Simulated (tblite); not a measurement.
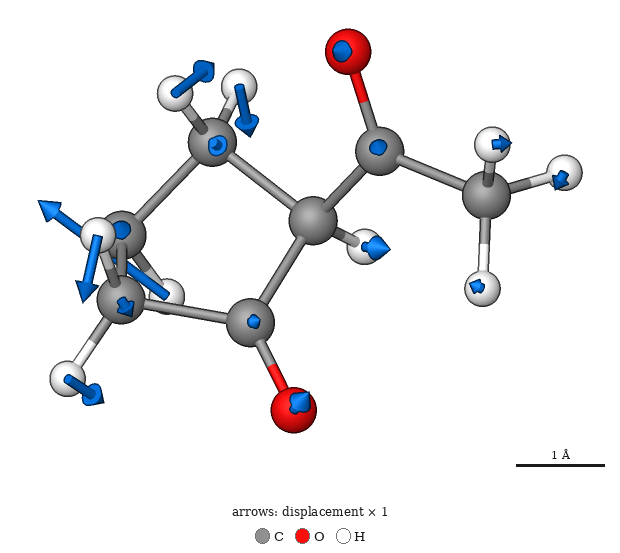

A relaxation of C7H9O2 (multiplicity 2). The starting structure is drawn; blue arrows show the displacements, at their true length. The two geometries are superimposed by the best rigid fit.

The picture is a ball-and-stick view, seen at a tilt.

All numbers below come from tblite, GFN2-xTB geometry optimisation, gas phase. 

> Atoms of which element are displaced furthest, and by how much?

Hydrogen: up to 1.91 Å, against 0.39 Å for oxygen.

> Describe the change and its energy.

Over 102 geometry steps the energy falls by 30.4 kcal/mol. The largest move after the best rigid fit is that of an H atom, 1.91 Å. By element the largest moves are H 1.91 Å, O 0.39 Å, C 0.33 Å. Near-neighbour distances that change, for instance: C–C 1.532 → 1.473 Å, C–C 1.476 → 1.529 Å, C–H 1.111 → 1.071 Å, C–H 1.121 → 1.088 Å. Among the angles between lasting bonds that change: C–C–H 104.3° → 123.9°, C–C–H 106.4° → 123.5°, C–C–C 96.8° → 112.3°. Groups turn about C–C by about 30°, C–C by about 30°. Cost: 2.5 s on 1 thread of Intel(R) Xeon(R) Processor @ 2.50GHz, on a shared host.
